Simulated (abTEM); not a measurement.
# How SiO₂ diffracts electrons along [110]

SiO₂, tetragonal, space group P4₂/mnm (No. 136), with a = 4.248 Å and c = 2.707 Å. A parallel beam of 100 keV electrons enters along [110]; the intensities behind ever thicker crystals come from a multislice simulation (abTEM), averaged over 3 snapshots of vibrating atoms. Each diffracted beam stands for itself alone; its equivalents by symmetry are as strong.

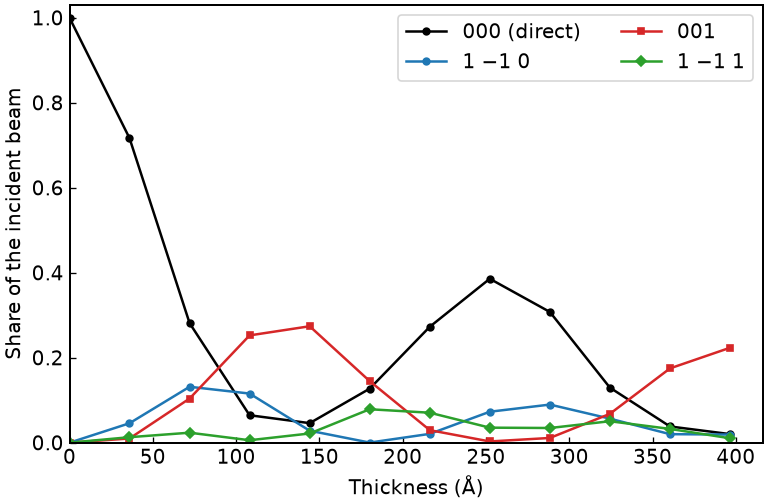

The direct beam falls to 5 % near 144 Å and is back at 39 % near 252 Å. Electrons scatter so strongly that those in the diffracted beams are scattered back again; in thick crystals intensity swings to and fro between the beams. The strongest diffracted beam, 001, reaches 27.4 % at 144 Å. The points lie 36 Å apart, so quicker swings would not show.

Cost of the run (abTEM, diffraction pattern, SiO2): 58 s of wall time on 1 thread of Arm Neoverse N1, shared host.
